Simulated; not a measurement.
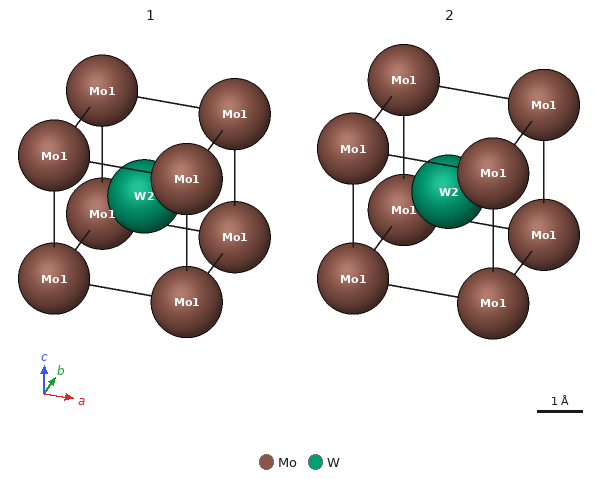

Two geometries of crystalline MoW (a generated structure, set up in Pm-3m) (coarse preliminary run), drawn at one scale. One is the start of a relaxation, the other its converged end. Style: spheres-only. Shown: the cell of the calculation, from a free direction.

Computed with DFT PBE, scalar-relativistic, plane waves, PAW. (plane-wave cutoff 420 eV; k-point mesh 6 × 6 × 6; occupations gaussian; smearing width 0.1 eV; no spin polarisation; cell and atoms relaxed; force threshold 0.04 eV/Å; at most 70 steps)

> Which of the two is the end point?

Structure 1 is the relaxed one. The energy falls by 334 meV per atom in 3 accepted moves (4 points after the start). All forces vanish by symmetry, so only the cell relaxes. The pressure goes from −32.53 to −0.04 GPa. The SCF was repeated once at an unchanged geometry on a basis and grid sized afresh for the cell, which shifted the energy by 0.8 meV per atom at most. The atoms keep their places relative to the cell (all moves are under 0.005 Å). The drawn cell changes as follows: a = b = c 3.349 → 3.171 Å (−5.3 %); the volume changes by −15.1 %. Near-neighbour distances that change, for instance: W2–W2 3.349 → 3.171 Å, Mo1–W2 2.900 → 2.746 Å. The space group stays Pm-3m (No. 221).

Cost: the PBE cell relaxation behind this (2 atoms in its input) took 23 s (wall time) on one thread of Intel Xeon at 2.5 GHz (Skylake/Cascade Lake), with a peak memory of 0.33 GiB. Command: `dft run input.yaml --threads 1 --pin off --max-ram 2560MiB --backend cpu --events-out ev --progress --plain --runs-dir out`. The host was shared with other jobs. The program was a development build.
